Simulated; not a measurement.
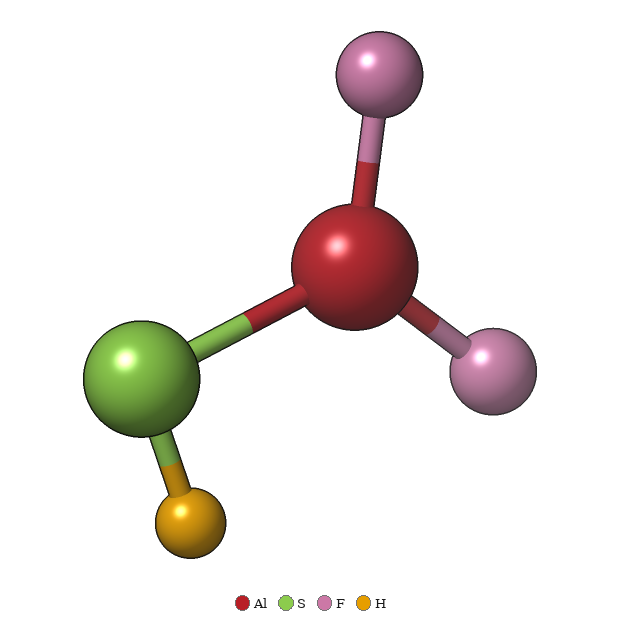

Rendered structure (ball-and-stick style). Every bond is drawn as one stick, whatever its order.

Describe the molecule.

Formula AlF2HS. The point group is Cs. All atoms lie on one plane. Coordination: 1 Al trigonal planar; 1 S bent.

The parts below concern this one geometry. Atoms keep their numbers from picture to picture. The geometry was computed by an optimisation with PBE0-D4/def2-TZVP.

Electronic properties

Properties computed with RKS PBE0-D4/def2-TZVP.

Computed properties:

- dipole moment: 1.35 D
- harmonic zero-point energy: 39.0 kJ/mol

Vibrations

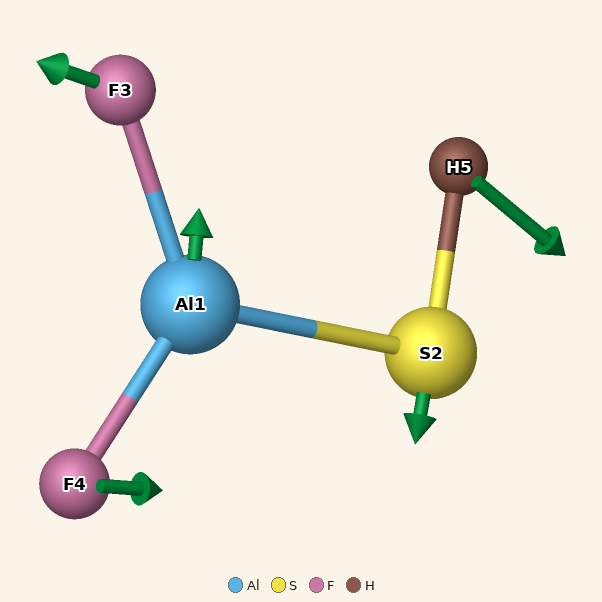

The arrows show one normal mode. Harmonic vibrations computed with RKS PBE0-D4/def2-TZVP at a stationary point of the same level.

Question: Describe the motion.

Answer: Mostly F–Al–S bending.

Question: At what wavenumber does it lie?

Answer: 158 cm⁻¹; it is mode 1 of 9 counted from the lowest.

Charges

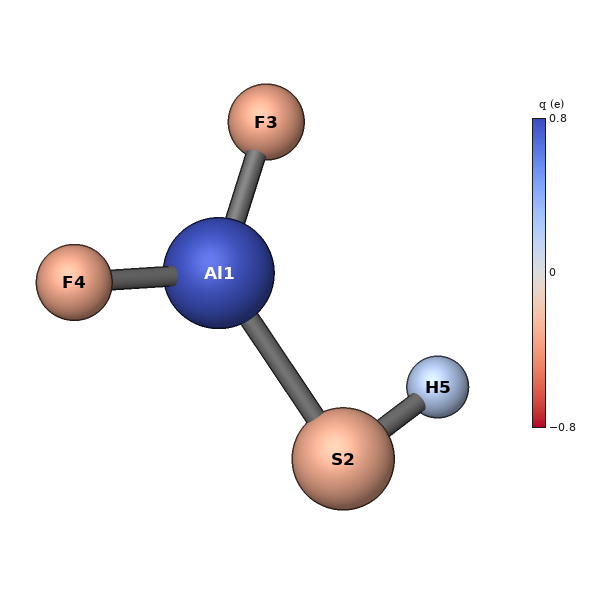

Atoms are coloured by their Mulliken charges. Method: RKS PBE0-D4/def2-TZVP.

List the Mulliken charges.

```json
{"atom": "Al1", "value (e)": "0.76"}
{"atom": "S2", "value (e)": "−0.31"}
{"atom": "F3", "value (e)": "−0.33"}
{"atom": "F4", "value (e)": "−0.32"}
{"atom": "H5", "value (e)": "0.19"}
```

Thermal motion

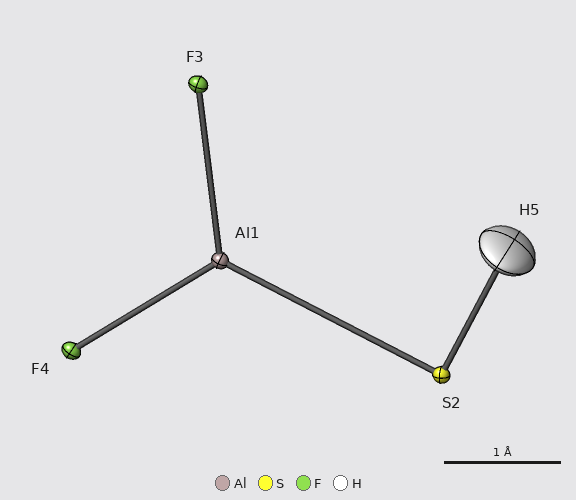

Displacement ellipsoids at the 50 % level, from the internal vibrations of the free molecule (harmonic, no overall translation or rotation; no half-axis is drawn under 0.075 Å). Vibrations computed with RKS PBE0-D4/def2-TZVP. Temperature: 100 K.

List U_eq and the three principal root-mean-square amplitudes for each kind of atom.

```csv
atom,U_eq (Å²),rms amplitudes (Å)
Al1,0.0013,"0.029, 0.035, 0.042"
S2,0.00068,"0.013, 0.030, 0.032"
F3,0.0016,"0.023, 0.036, 0.055"
F4,0.0016,"0.023, 0.036, 0.055"
H5,0.0329,"0.082, 0.171, 0.250"
```

Mulliken values depend strongly on the basis set and can even reverse the polarity of a bond.

Wall times with 5 atoms in the input: PBE0-D4/def2-TZVP relaxation, 9.5 s; PBE0-D4/def2-TZVP vibrational analysis, 25 s. They ran on 4 threads of Arm Neoverse V1. Launch command: `dft run in.yaml --threads 4 --pin off --events-out ev --progress --plain --max-ram 9574MiB`. Each time covers all that its run computed. The hosts were shared, so the times are rough. The program was a development build.
